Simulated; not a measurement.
CH₄: molecular dynamics (part 5 of 5)

The same run, continued: CH₄ (disordered cell, 40 atoms in the cell); DFT PBEsol, scalar-relativistic, plane waves, PAW, no spin polarisation; cutoff 420 eV, 1×1×1 k-mesh, Fermi–Dirac smearing of 0.05 eV. It belongs to a series of runs on one base structure; here: dynamics from the start.

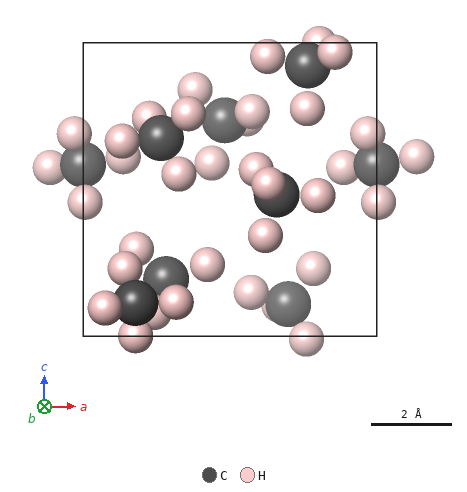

Fig. 1: The geometry at step 300 of the log (spheres-only view of the cell of the calculation, along the b axis).

Trajectory as extended XYZ, continued
```
40
Lattice="7.3877 0.0000 0.0000 0.0000 7.3877 0.0000 0.0000 0.0000 7.3877" Properties=species:S:1:pos:R:3:forces:R:3 step=300 time_fs=150.0 energy=-2482.05616 temperature=231.1
C     3.5641    6.0164    5.4357    0.1797   1.6674  -1.5320
H     2.8142    5.9972    6.2062   -0.8550   0.0904   0.1115
H     4.2538    5.2566    5.6535    1.1861  -1.4066   0.2477
H     4.1266    6.9760    5.4739   -0.3620  -0.3745   0.3058
H     3.2394    5.9324    4.3599   -0.2567  -0.1634   0.9819
C    -0.0051    5.5663    4.3207    0.4399   0.3142  -0.7878
H     1.0071    5.9983    4.5191   -0.7918   0.0441  -0.1664
H    -0.2260    4.8554    5.0957   -0.2456  -0.4779   0.6605
H     0.0464    4.9955    3.3725   -0.0118   0.2229   0.1579
H    -0.8310    6.3034    4.2470    0.5054  -0.0726   0.0840
C     5.6555    2.9689    6.8174    0.9984  -1.3463   0.5729
H     5.9427    3.8802    7.3687   -0.0764  -0.0098  -0.6404
H     4.6426    2.6842    7.0441   -0.7603  -0.1308   0.6620
H     6.3364    2.1216    7.1504   -0.6296   0.7864  -0.2381
H     5.6411    2.9316    5.7294    0.5562   0.7580  -0.3069
C     1.9545    2.4333    4.9888   -1.1264   1.4654   0.7719
H     1.6636    3.3711    5.4860    0.3377   0.1677   0.3141
H     2.6463    1.9071    5.6016    0.5690  -0.7217   0.6261
H     2.4072    2.7562    4.0815    0.1987  -0.1388  -1.1257
H     0.9817    1.9670    4.9107   -0.1852  -0.8010  -0.5073
C     5.1610    6.7771    0.8072   -0.1892  -0.4334   1.7271
H     5.7994    6.5692    1.7021   -0.0048   0.3296  -0.5427
H     4.2289    6.2628    1.1035    0.0341  -0.0992  -0.4970
H     5.6202    6.3206   -0.0726   -0.1212   0.2795  -0.1935
H     4.9231    7.8546    0.7859    0.3634  -0.2841  -0.4209
C     4.8686    1.3550    3.5669   -1.4830   0.0661   0.0199
H     4.5853    1.5204    2.5358   -0.4888   0.0143  -0.4882
H     4.3554    2.1243    4.1945    0.5086  -0.7744  -0.2016
H     5.9090    1.4367    3.5398    2.1236   0.5188   0.3474
H     4.6719    0.3049    3.8263   -0.4113   0.3378   0.0893
C     1.3134    7.6809    0.8370    0.8720   1.9954   0.1978
H     0.5526    6.9585    0.7085   -0.7951  -0.9918  -0.2872
H     2.3392    7.2777    0.8561   -0.3466  -0.0193   0.4035
H     1.0530    8.3329    1.7041    0.4116  -0.6567  -0.0482
H     1.3182    8.4100    0.0122   -0.2262  -0.2993  -0.2968
C     2.0866    3.7129    1.4378    1.7160   1.3846  -0.0956
H     1.3379    3.5940    2.1894   -0.5057  -0.1356   0.9282
H     1.7918    3.1222    0.5987   -0.0682  -0.6149  -0.8267
H     3.1279    3.4080    1.8014   -1.2834   0.4041  -0.3761
H     2.0758    4.7939    1.1088    0.2234  -0.8943   0.3696
```

Summary

| quantity | value |
| --- | --- |
| outcome | finished |
| mean temperature over the second half | 227 K |
| trajectory | 300 steps, 150 fs |
| ensemble | nvt_langevin |
| temperature in the input | 250.0 K |
| time step | 0.5 fs |
| electrons treated | 64 |
| potential energy (free energy of the electrons) (last step) | −2482.0562 eV |
| Fermi energy (last step) | −1.640 eV |
| largest force (length of the vector) (last step) | 2.271 eV/Å |
| wall time | 8.7 min |
| peak memory | 0.39 GiB |

The input asks for low accuracy. The k-point mesh may be coarse for a cell of this size, so the results may not be converged. So short a trajectory is not equilibrated. The logged temperature at the start can lie below the typed one, since it is counted over all degrees of freedom.

Hardware used: one thread of Arm Neoverse V1. The host was shared with other jobs. The program was a development build.
